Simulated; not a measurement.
# Run report: WH6Cl, molecular dynamics (part 1 of 2)

System: WH6Cl, multiplicity 2.
Method: UKS B3LYP-D4/def2-SVP.

It belongs to a series of runs on one base structure; here: dynamics from the highest image of the converged band. Figures and captions count atoms from 1; the log counts them from 0 in places.

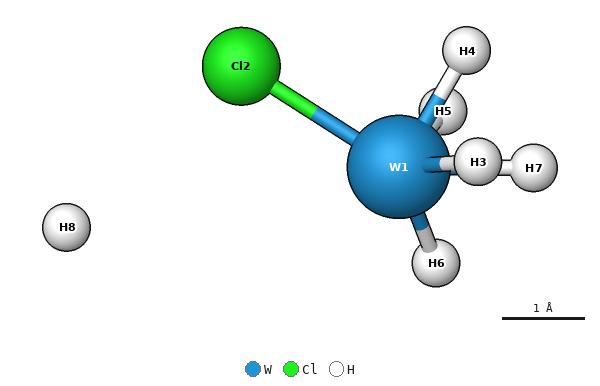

Figure 1. The input geometry (ball-and-stick view, seen at a tilt; atoms are numbered from 1 in the order of the input). Sticks mark near contacts. Bond lengths as drawn: Cl–W 2.30 Å and H–W 1.65 to 1.70 Å.

**Input**
```yaml
crystal:
  periodic: [false, false, false]
  atoms:
    - { symbol: W, position_ang: [0.198958, -0.130021, 0.484198] }
    - { symbol: Cl, position_ang: [-0.716516, 0.90987, 2.323402] }
    - { symbol: H, position_ang: [1.624038, 0.425056, -0.26146] }
    - { symbol: H, position_ang: [-0.088023, 1.257673, -0.367014] }
    - { symbol: H, position_ang: [-1.251474, 0.055255, -0.284995] }
    - { symbol: H, position_ang: [-0.389053, -1.612708, -0.105727] }
    - { symbol: H, position_ang: [0.160792, -0.208689, -1.195667] }
    - { symbol: H, position_ang: [0.461279, -0.696436, 4.637261] }
magnetization:
  spin_polarized: true
  initial_magnetization: 1
basis:
  gaussian: { orbitals: def2-SVP }
hamiltonian:
  xc: b3lyp
  dispersion: d4
md:
  timestep: 0.5
  n_steps: 94
  ensemble: nve
  temperature: 100.0
  initial_velocities: maxwell_boltzmann
  seed: 11301
```

Machine: 2 threads of Arm Neoverse V2, 24 GiB of memory available, shared host.

Launch command:
```bash
dft run input.yaml --threads 2 --pin off --max-ram 3072MiB --backend cpu --events-out ev --progress --plain --runs-dir out
```

**Output**
```
Engine: dft, aarch64-unknown-linux-gnu
Functional definition: B3LYP
  parameter a0 = 0.2
  parameter ax = 0.72
  parameter ac = 0.81
  exchange = (1 - a0 - ax)*slater_x + ax*b88_x + a0*exact_x
  correlation = (1 - ac)*vwn_rpa_c + ac*lyp_c
854 factors; integrals over basis functions are off by at most 4.6e-4 eV
mean field evaluation 1: about -14436.6512 eV, gradient 2.0e1 eV
mean field evaluation 2: about -14435.3728 eV, gradient 2.8e1 eV
mean field evaluation 4: about -14439.0013 eV, gradient 2.9e0 eV
mean field evaluation 8: about -14439.0752 eV, gradient 8.9e-2 eV
mean field evaluation 16: about -14439.0752 eV, gradient 1.5e-4 eV
mean field -14439.07522135 eV, -530.6262272278 hartree, gradient 3.7e-5 eV, S^2 0.750221; 0 other end points of the search recorded, 0 dependent functions left out
the calculation of the forces begins
reference -14439.07553447 eV, -530.6262387349 hartree; 19, 18 occupied and 61, 62 virtual orbitals, 854 factors
md step     0: t =     0.00 fs  T =   100.0 K  F+E_penalty+E_count = -14439.34137429 eV  E_kin = 0.077556 eV  conserved = -14439.26381829 eV  (32 SCF iters)
these checks for a lower state are left out or cut short: starts, cluster_reference, orbital_swaps, neighbouring_geometries, increment
854 factors; integrals over basis functions are off by at most 4.7e-4 eV
mean field -14439.07412108 eV, -530.6261867939 hartree, gradient 9.9e-6 eV, S^2 0.750227; 0 other end points of the search recorded, 0 dependent functions left out
the calculation of the forces begins
reference -14439.07443436 eV, -530.6261983067 hartree; 19, 18 occupied and 61, 62 virtual orbitals, 854 factors
md step     1: t =     0.50 fs  T =    98.5 K  F+E_penalty+E_count = -14439.34020093 eV  E_kin = 0.076396 eV  conserved = -14439.26380487 eV  (34 SCF iters, 7 dispersion substeps)
[... from here on the SCF iterations and repeated set-up lines of each step are left out, up to the last step ...]
md step     2: t =     1.00 fs  T =    94.2 K  F+E_penalty+E_count = -14439.33680453 eV  E_kin = 0.073030 eV  conserved = -14439.26377481 eV  (35 SCF iters, 7 dispersion substeps)
md step     3: t =     1.50 fs  T =    87.6 K  F+E_penalty+E_count = -14439.33164648 eV  E_kin = 0.067913 eV  conserved = -14439.26373319 eV  (36 SCF iters, 7 dispersion substeps)
md step     4: t =     2.00 fs  T =    79.5 K  F+E_penalty+E_count = -14439.32537503 eV  E_kin = 0.061689 eV  conserved = -14439.26368615 eV  (36 SCF iters, 7 dispersion substeps)
md step     5: t =     2.50 fs  T =    71.0 K  F+E_penalty+E_count = -14439.31872850 eV  E_kin = 0.055089 eV  conserved = -14439.26363997 eV  (37 SCF iters, 7 dispersion substeps)
md step     6: t =     3.00 fs  T =    63.0 K  F+E_penalty+E_count = -14439.31243529 eV  E_kin = 0.048835 eV  conserved = -14439.26360033 eV  (38 SCF iters, 7 dispersion substeps)
md step     7: t =     3.50 fs  T =    56.2 K  F+E_penalty+E_count = -14439.30712282 eV  E_kin = 0.043551 eV  conserved = -14439.26357174 eV  (38 SCF iters, 7 dispersion substeps)
md step     8: t =     4.00 fs  T =    51.2 K  F+E_penalty+E_count = -14439.30324481 eV  E_kin = 0.039688 eV  conserved = -14439.26355712 eV  (38 SCF iters, 7 dispersion substeps)
md step     9: t =     4.50 fs  T =    48.3 K  F+E_penalty+E_count = -14439.30103351 eV  E_kin = 0.037476 eV  conserved = -14439.26355774 eV  (31 SCF iters, 7 dispersion substeps)
md step    10: t =     5.00 fs  T =    47.6 K  F+E_penalty+E_count = -14439.30047986 eV  E_kin = 0.036907 eV  conserved = -14439.26357297 eV  (37 SCF iters, 7 dispersion substeps)
md step    11: t =     5.50 fs  T =    48.7 K  F+E_penalty+E_count = -14439.30134323 eV  E_kin = 0.037743 eV  conserved = -14439.26360048 eV  (38 SCF iters, 7 dispersion substeps)
md step    12: t =     6.00 fs  T =    51.0 K  F+E_penalty+E_count = -14439.30318893 eV  E_kin = 0.039553 eV  conserved = -14439.26363641 eV  (38 SCF iters, 7 dispersion substeps)
md step    13: t =     6.50 fs  T =    53.9 K  F+E_penalty+E_count = -14439.30545010 eV  E_kin = 0.041774 eV  conserved = -14439.26367576 eV  (36 SCF iters, 7 dispersion substeps)
md step    14: t =     7.00 fs  T =    56.5 K  F+E_penalty+E_count = -14439.30750804 eV  E_kin = 0.043795 eV  conserved = -14439.26371287 eV  (36 SCF iters, 7 dispersion substeps)
md step    15: t =     7.50 fs  T =    58.1 K  F+E_penalty+E_count = -14439.30878285 eV  E_kin = 0.045041 eV  conserved = -14439.26374202 eV  (36 SCF iters, 7 dispersion substeps)
md step    16: t =     8.00 fs  T =    58.1 K  F+E_penalty+E_count = -14439.30882388 eV  E_kin = 0.045066 eV  conserved = -14439.26375826 eV  (37 SCF iters, 7 dispersion substeps)
md step    17: t =     8.50 fs  T =    56.3 K  F+E_penalty+E_count = -14439.30738782 eV  E_kin = 0.043630 eV  conserved = -14439.26375817 eV  (34 SCF iters, 7 dispersion substeps)
md step    18: t =     9.00 fs  T =    52.5 K  F+E_penalty+E_count = -14439.30449103 eV  E_kin = 0.040750 eV  conserved = -14439.26374064 eV  (37 SCF iters, 7 dispersion substeps)
md step    19: t =     9.50 fs  T =    47.3 K  F+E_penalty+E_count = -14439.30042483 eV  E_kin = 0.036717 eV  conserved = -14439.26370745 eV  (37 SCF iters, 7 dispersion substeps)
md step    20: t =    10.00 fs  T =    41.3 K  F+E_penalty+E_count = -14439.29572570 eV  E_kin = 0.032062 eV  conserved = -14439.26366342 eV  (36 SCF iters, 7 dispersion substeps)
md step    21: t =    10.50 fs  T =    35.4 K  F+E_penalty+E_count = -14439.29109940 eV  E_kin = 0.027484 eV  conserved = -14439.26361553 eV  (37 SCF iters, 7 dispersion substeps)
md step    22: t =    11.00 fs  T =    30.6 K  F+E_penalty+E_count = -14439.28730885 eV  E_kin = 0.023737 eV  conserved = -14439.26357214 eV  (37 SCF iters, 7 dispersion substeps)
md step    23: t =    11.50 fs  T =    27.7 K  F+E_penalty+E_count = -14439.28504266 eV  E_kin = 0.021501 eV  conserved = -14439.26354127 eV  (38 SCF iters, 7 dispersion substeps)
md step    24: t =    12.00 fs  T =    27.4 K  F+E_penalty+E_count = -14439.28478948 eV  E_kin = 0.021261 eV  conserved = -14439.26352893 eV  (38 SCF iters, 7 dispersion substeps)
md step    25: t =    12.50 fs  T =    29.9 K  F+E_penalty+E_count = -14439.28674407 eV  E_kin = 0.023206 eV  conserved = -14439.26353783 eV  (38 SCF iters, 7 dispersion substeps)
md step    26: t =    13.00 fs  T =    35.1 K  F+E_penalty+E_count = -14439.29076537 eV  E_kin = 0.027199 eV  conserved = -14439.26356671 eV  (38 SCF iters, 7 dispersion substeps)
md step    27: t =    13.50 fs  T =    42.3 K  F+E_penalty+E_count = -14439.29639602 eV  E_kin = 0.032785 eV  conserved = -14439.26361069 eV  (37 SCF iters, 7 dispersion substeps)
md step    28: t =    14.00 fs  T =    50.6 K  F+E_penalty+E_count = -14439.30293873 eV  E_kin = 0.039276 eV  conserved = -14439.26366231 eV  (37 SCF iters, 7 dispersion substeps)
md step    29: t =    14.50 fs  T =    59.1 K  F+E_penalty+E_count = -14439.30957287 eV  E_kin = 0.045860 eV  conserved = -14439.26371316 eV  (35 SCF iters, 7 dispersion substeps)
md step    30: t =    15.00 fs  T =    66.7 K  F+E_penalty+E_count = -14439.31548672 eV  E_kin = 0.051731 eV  conserved = -14439.26375547 eV  (36 SCF iters, 7 dispersion substeps)
md step    31: t =    15.50 fs  T =    72.5 K  F+E_penalty+E_count = -14439.32000038 eV  E_kin = 0.056217 eV  conserved = -14439.26378343 eV  (37 SCF iters, 7 dispersion substeps)
md step    32: t =    16.00 fs  T =    75.9 K  F+E_penalty+E_count = -14439.32265854 eV  E_kin = 0.058865 eV  conserved = -14439.26379394 eV  (36 SCF iters, 7 dispersion substeps)
md step    33: t =    16.50 fs  T =    76.7 K  F+E_penalty+E_count = -14439.32328109 eV  E_kin = 0.059494 eV  conserved = -14439.26378695 eV  (37 SCF iters, 7 dispersion substeps)
md step    34: t =    17.00 fs  T =    75.0 K  F+E_penalty+E_count = -14439.32196774 eV  E_kin = 0.058203 eV  conserved = -14439.26376443 eV  (37 SCF iters, 7 dispersion substeps)
md step    35: t =    17.50 fs  T =    71.3 K  F+E_penalty+E_count = -14439.31906376 eV  E_kin = 0.055333 eV  conserved = -14439.26373081 eV  (35 SCF iters, 7 dispersion substeps)
md step    36: t =    18.00 fs  T =    66.3 K  F+E_penalty+E_count = -14439.31509332 eV  E_kin = 0.051402 eV  conserved = -14439.26369135 eV  (34 SCF iters, 7 dispersion substeps)
md step    37: t =    18.50 fs  T =    60.6 K  F+E_penalty+E_count = -14439.31067588 eV  E_kin = 0.047024 eV  conserved = -14439.26365170 eV  (35 SCF iters, 7 dispersion substeps)
md step    38: t =    19.00 fs  T =    55.2 K  F+E_penalty+E_count = -14439.30643653 eV  E_kin = 0.042819 eV  conserved = -14439.26361711 eV  (37 SCF iters, 7 dispersion substeps)
md step    39: t =    19.50 fs  T =    50.7 K  F+E_penalty+E_count = -14439.30292222 eV  E_kin = 0.039330 eV  conserved = -14439.26359187 eV  (38 SCF iters, 7 dispersion substeps)
md step    40: t =    20.00 fs  T =    47.6 K  F+E_penalty+E_count = -14439.30053269 eV  E_kin = 0.036954 eV  conserved = -14439.26357893 eV  (38 SCF iters, 7 dispersion substeps)
md step    41: t =    20.50 fs  T =    46.3 K  F+E_penalty+E_count = -14439.29947330 eV  E_kin = 0.035894 eV  conserved = -14439.26357961 eV  (37 SCF iters, 7 dispersion substeps)
md step    42: t =    21.00 fs  T =    46.6 K  F+E_penalty+E_count = -14439.29973372 eV  E_kin = 0.036140 eV  conserved = -14439.26359350 eV  (37 SCF iters, 7 dispersion substeps)
md step    43: t =    21.50 fs  T =    48.3 K  F+E_penalty+E_count = -14439.30109459 eV  E_kin = 0.037476 eV  conserved = -14439.26361850 eV  (38 SCF iters, 7 dispersion substeps)
md step    44: t =    22.00 fs  T =    50.9 K  F+E_penalty+E_count = -14439.30316125 eV  E_kin = 0.039510 eV  conserved = -14439.26365104 eV  (35 SCF iters, 7 dispersion substeps)
md step    45: t =    22.50 fs  T =    53.8 K  F+E_penalty+E_count = -14439.30542111 eV  E_kin = 0.041735 eV  conserved = -14439.26368645 eV  (36 SCF iters, 7 dispersion substeps)
md step    46: t =    23.00 fs  T =    56.2 K  F+E_penalty+E_count = -14439.30731846 eV  E_kin = 0.043599 eV  conserved = -14439.26371947 eV  (36 SCF iters, 7 dispersion substeps)
md step    47: t =    23.50 fs  T =    57.5 K  F+E_penalty+E_count = -14439.30833809 eV  E_kin = 0.044593 eV  conserved = -14439.26374496 eV  (35 SCF iters, 7 dispersion substeps)
md step    48: t =    24.00 fs  T =    57.2 K  F+E_penalty+E_count = -14439.30808668 eV  E_kin = 0.044328 eV  conserved = -14439.26375862 eV  (35 SCF iters, 7 dispersion substeps)
md step    49: t =    24.50 fs  T =    54.9 K  F+E_penalty+E_count = -14439.30636029 eV  E_kin = 0.042603 eV  conserved = -14439.26375774 eV  (35 SCF iters, 7 dispersion substeps)
md step    50: t =    25.00 fs  T =    50.9 K  F+E_penalty+E_count = -14439.30318594 eV  E_kin = 0.039444 eV  conserved = -14439.26374160 eV  (35 SCF iters, 7 dispersion substeps)
md step    51: t =    25.50 fs  T =    45.3 K  F+E_penalty+E_count = -14439.29882966 eV  E_kin = 0.035117 eV  conserved = -14439.26371244 eV  (35 SCF iters, 7 dispersion substeps)
md step    52: t =    26.00 fs  T =    38.8 K  F+E_penalty+E_count = -14439.29376412 eV  E_kin = 0.030090 eV  conserved = -14439.26367433 eV  (36 SCF iters, 7 dispersion substeps)
md step    53: t =    26.50 fs  T =    32.2 K  F+E_penalty+E_count = -14439.28860176 eV  E_kin = 0.024969 eV  conserved = -14439.26363317 eV  (35 SCF iters, 7 dispersion substeps)
md step    54: t =    27.00 fs  T =    26.3 K  F+E_penalty+E_count = -14439.28400057 eV  E_kin = 0.020405 eV  conserved = -14439.26359563 eV  (35 SCF iters, 7 dispersion substeps)
md step    55: t =    27.50 fs  T =    21.9 K  F+E_penalty+E_count = -14439.28055909 eV  E_kin = 0.016991 eV  conserved = -14439.26356786 eV  (36 SCF iters, 7 dispersion substeps)
md step    56: t =    28.00 fs  T =    19.6 K  F+E_penalty+E_count = -14439.27871932 eV  E_kin = 0.015165 eV  conserved = -14439.26355440 eV  (38 SCF iters, 7 dispersion substeps)
md step    57: t =    28.50 fs  T =    19.5 K  F+E_penalty+E_count = -14439.27869528 eV  E_kin = 0.015138 eV  conserved = -14439.26355733 eV  (37 SCF iters, 7 dispersion substeps)
md step    58: t =    29.00 fs  T =    21.7 K  F+E_penalty+E_count = -14439.28044043 eV  E_kin = 0.016865 eV  conserved = -14439.26357591 eV  (38 SCF iters, 7 dispersion substeps)
md step    59: t =    29.50 fs  T =    25.9 K  F+E_penalty+E_count = -14439.28365948 eV  E_kin = 0.020053 eV  conserved = -14439.26360675 eV  (38 SCF iters, 7 dispersion substeps)
md step    60: t =    30.00 fs  T =    31.2 K  F+E_penalty+E_count = -14439.28786149 eV  E_kin = 0.024217 eV  conserved = -14439.26364455 eV  (37 SCF iters, 7 dispersion substeps)
md step    61: t =    30.50 fs  T =    37.1 K  F+E_penalty+E_count = -14439.29244339 eV  E_kin = 0.028760 eV  conserved = -14439.26368309 eV  (36 SCF iters, 7 dispersion substeps)
md step    62: t =    31.00 fs  T =    42.6 K  F+E_penalty+E_count = -14439.29678797 eV  E_kin = 0.033072 eV  conserved = -14439.26371639 eV  (37 SCF iters, 7 dispersion substeps)
md step    63: t =    31.50 fs  T =    47.2 K  F+E_penalty+E_count = -14439.30035868 eV  E_kin = 0.036619 eV  conserved = -14439.26373967 eV  (36 SCF iters, 7 dispersion substeps)
md step    64: t =    32.00 fs  T =    50.3 K  F+E_penalty+E_count = -14439.30277575 eV  E_kin = 0.039026 eV  conserved = -14439.26375005 eV  (37 SCF iters, 7 dispersion substeps)
md step    65: t =    32.50 fs  T =    51.7 K  F+E_penalty+E_count = -14439.30386261 eV  E_kin = 0.040116 eV  conserved = -14439.26374683 eV  (37 SCF iters, 7 dispersion substeps)
md step    66: t =    33.00 fs  T =    51.5 K  F+E_penalty+E_count = -14439.30365814 eV  E_kin = 0.039927 eV  conserved = -14439.26373139 eV  (37 SCF iters, 7 dispersion substeps)
md step    67: t =    33.50 fs  T =    49.9 K  F+E_penalty+E_count = -14439.30239609 eV  E_kin = 0.038689 eV  conserved = -14439.26370694 eV  (36 SCF iters, 7 dispersion substeps)
md step    68: t =    34.00 fs  T =    47.4 K  F+E_penalty+E_count = -14439.30045722 eV  E_kin = 0.036780 eV  conserved = -14439.26367724 eV  (37 SCF iters, 7 dispersion substeps)
md step    69: t =    34.50 fs  T =    44.7 K  F+E_penalty+E_count = -14439.29830544 eV  E_kin = 0.034658 eV  conserved = -14439.26364701 eV  (37 SCF iters, 7 dispersion substeps)
md step    70: t =    35.00 fs  T =    42.3 K  F+E_penalty+E_count = -14439.29641522 eV  E_kin = 0.032795 eV  conserved = -14439.26362059 eV  (36 SCF iters, 7 dispersion substeps)
md step    71: t =    35.50 fs  T =    40.7 K  F+E_penalty+E_count = -14439.29520249 eV  E_kin = 0.031601 eV  conserved = -14439.26360162 eV  (36 SCF iters, 7 dispersion substeps)
md step    72: t =    36.00 fs  T =    40.5 K  F+E_penalty+E_count = -14439.29496676 eV  E_kin = 0.031374 eV  conserved = -14439.26359259 eV  (36 SCF iters, 7 dispersion substeps)
md step    73: t =    36.50 fs  T =    41.6 K  F+E_penalty+E_count = -14439.29585131 eV  E_kin = 0.032257 eV  conserved = -14439.26359457 eV  (36 SCF iters, 7 dispersion substeps)
md step    74: t =    37.00 fs  T =    44.1 K  F+E_penalty+E_count = -14439.29782589 eV  E_kin = 0.034219 eV  conserved = -14439.26360712 eV  (35 SCF iters, 7 dispersion substeps)
md step    75: t =    37.50 fs  T =    47.8 K  F+E_penalty+E_count = -14439.30069374 eV  E_kin = 0.037065 eV  conserved = -14439.26362833 eV  (34 SCF iters, 7 dispersion substeps)
md step    76: t =    38.00 fs  T =    52.2 K  F+E_penalty+E_count = -14439.30412218 eV  E_kin = 0.040467 eV  conserved = -14439.26365504 eV  (36 SCF iters, 7 dispersion substeps)
md step    77: t =    38.50 fs  T =    56.7 K  F+E_penalty+E_count = -14439.30769252 eV  E_kin = 0.044009 eV  conserved = -14439.26368329 eV  (36 SCF iters, 7 dispersion substeps)
md step    78: t =    39.00 fs  T =    60.9 K  F+E_penalty+E_count = -14439.31096289 eV  E_kin = 0.047254 eV  conserved = -14439.26370888 eV  (35 SCF iters, 7 dispersion substeps)
md step    79: t =    39.50 fs  T =    64.2 K  F+E_penalty+E_count = -14439.31353445 eV  E_kin = 0.049806 eV  conserved = -14439.26372802 eV  (36 SCF iters, 7 dispersion substeps)
md step    80: t =    40.00 fs  T =    66.2 K  F+E_penalty+E_count = -14439.31511097 eV  E_kin = 0.051373 eV  conserved = -14439.26373797 eV  (36 SCF iters, 7 dispersion substeps)
md step    81: t =    40.50 fs  T =    66.8 K  F+E_penalty+E_count = -14439.31554181 eV  E_kin = 0.051804 eV  conserved = -14439.26373749 eV  (35 SCF iters, 7 dispersion substeps)
md step    82: t =    41.00 fs  T =    65.9 K  F+E_penalty+E_count = -14439.31484107 eV  E_kin = 0.051114 eV  conserved = -14439.26372706 eV  (35 SCF iters, 7 dispersion substeps)
md step    83: t =    41.50 fs  T =    63.8 K  F+E_penalty+E_count = -14439.31317967 eV  E_kin = 0.049471 eV  conserved = -14439.26370853 eV  (36 SCF iters, 7 dispersion substeps)
md step    84: t =    42.00 fs  T =    60.8 K  F+E_penalty+E_count = -14439.31085358 eV  E_kin = 0.047168 eV  conserved = -14439.26368543 eV  (35 SCF iters, 7 dispersion substeps)
md step    85: t =    42.50 fs  T =    57.5 K  F+E_penalty+E_count = -14439.30823264 eV  E_kin = 0.044571 eV  conserved = -14439.26366126 eV  (35 SCF iters, 7 dispersion substeps)
md step    86: t =    43.00 fs  T =    54.2 K  F+E_penalty+E_count = -14439.30570293 eV  E_kin = 0.042063 eV  conserved = -14439.26363955 eV  (37 SCF iters, 7 dispersion substeps)
md step    87: t =    43.50 fs  T =    51.6 K  F+E_penalty+E_count = -14439.30361051 eV  E_kin = 0.039987 eV  conserved = -14439.26362313 eV  (38 SCF iters, 7 dispersion substeps)
md step    88: t =    44.00 fs  T =    49.8 K  F+E_penalty+E_count = -14439.30221578 eV  E_kin = 0.038602 eV  conserved = -14439.26361397 eV  (38 SCF iters, 7 dispersion substeps)
md step    89: t =    44.50 fs  T =    49.1 K  F+E_penalty+E_count = -14439.30166270 eV  E_kin = 0.038050 eV  conserved = -14439.26361288 eV  (38 SCF iters, 7 dispersion substeps)
md step    90: t =    45.00 fs  T =    49.4 K  F+E_penalty+E_count = -14439.30196560 eV  E_kin = 0.038346 eV  conserved = -14439.26361961 eV  (37 SCF iters, 7 dispersion substeps)
md step    91: t =    45.50 fs  T =    50.8 K  F+E_penalty+E_count = -14439.30301307 eV  E_kin = 0.039380 eV  conserved = -14439.26363295 eV  (38 SCF iters, 7 dispersion substeps)
md step    92: t =    46.00 fs  T =    52.8 K  F+E_penalty+E_count = -14439.30458782 eV  E_kin = 0.040937 eV  conserved = -14439.26365081 eV  (38 SCF iters, 7 dispersion substeps)
md step    93: t =    46.50 fs  T =    55.1 K  F+E_penalty+E_count = -14439.30640033 eV  E_kin = 0.042730 eV  conserved = -14439.26367046 eV  (36 SCF iters, 7 dispersion substeps)
these checks for a lower state are left out or cut short: starts, cluster_reference, orbital_swaps, neighbouring_geometries, increment
854 factors; integrals over basis functions are off by at most 5.9e-4 eV
mean field -14439.03302040 eV, -530.6246763715 hartree, gradient 1.3e-5 eV, S^2 0.750644; 0 other end points of the search recorded, 0 dependent functions left out
the calculation of the forces begins
reference -14439.03332826 eV, -530.6246876853 hartree; 19, 18 occupied and 61, 62 virtual orbitals, 854 factors
854 factors; integrals over basis functions are off by at most 5.9e-4 eV
mean field evaluation 768: about -14439.0326 eV, gradient 2.0e-1 eV
mean field -14439.03302040 eV, -530.6246763715 hartree, gradient 1.3e-5 eV, S^2 0.750644; 1 other end points of the search recorded, 0 dependent functions left out
the calculation of the forces begins
reference -14439.03332826 eV, -530.6246876853 hartree; 19, 18 occupied and 61, 62 virtual orbitals, 854 factors
md step    94: t =    47.00 fs  T =    57.3 K  F+E_penalty+E_count = -14439.30813237 eV  E_kin = 0.044443 eV  conserved = -14439.26368890 eV  (34 SCF iters, 7 dispersion substeps)
```

Timing: the B3LYP-D4/def2-SVP dynamics run behind this (8 atoms in its input) took 4.7 min of wall time on 2 threads of Arm Neoverse V2. The machine was shared with other jobs. The program was a development build.
